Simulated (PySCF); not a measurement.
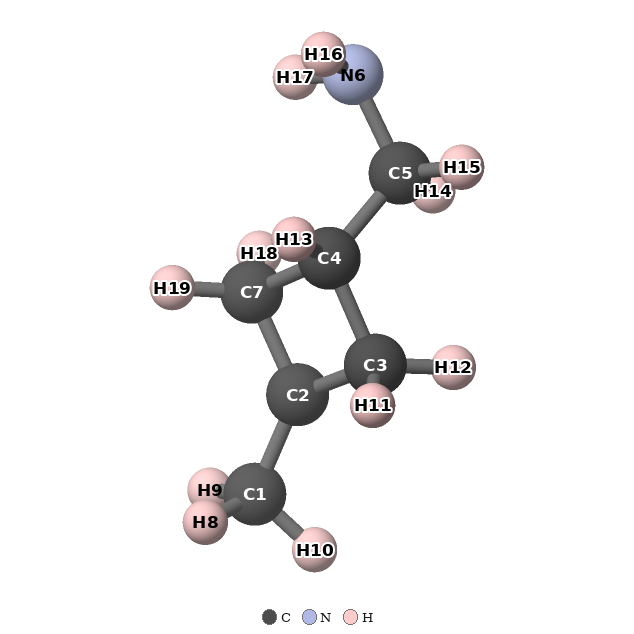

Charge 0, doublet. The geometry was computed by an optimisation with GFN2-xTB. No frequency run is at hand to confirm it as a minimum. Level of theory: UKS B3LYP, pcH-1 on C H N, non-relativistic (PySCF 2.14.0). Fermi-contact and spin-dipolar terms alone, no spin-orbit part.

Which nucleus has the largest dipolar (anisotropic) hyperfine coupling?

Answer. 13C at C2: principal values −80.1, −78.4, 158.4 MHz.

List the isotropic and dipolar parts for the nuclei with the largest dipolar parts, one of each equivalent set.

```csv
atom,isotope,a_iso (MHz),dipolar part (MHz)
C2,13C,123.2,"−80.1, −78.4, 158.4"
H10,1H,40.6,"−4.8, −4.5, 9.3"
H9,1H,28.2,"−4.9, −4.3, 9.2"
H18,1H,110.2,"−5.1, −4.1, 9.2"
H12,1H,110.4,"−5.1, −4.1, 9.2"
H8,1H,139.2,"−4.5, −3.4, 7.9"
H19,1H,91.7,"−4.2, −2.9, 7.2"
H11,1H,92.4,"−4.2, −2.9, 7.2"
```

The PySCF run behind this (19 atoms in its input) needed 79 s (wall time) on one thread of Arm Neoverse V1, with a peak memory of 0.97 GiB. The host was shared, so the time is rough.
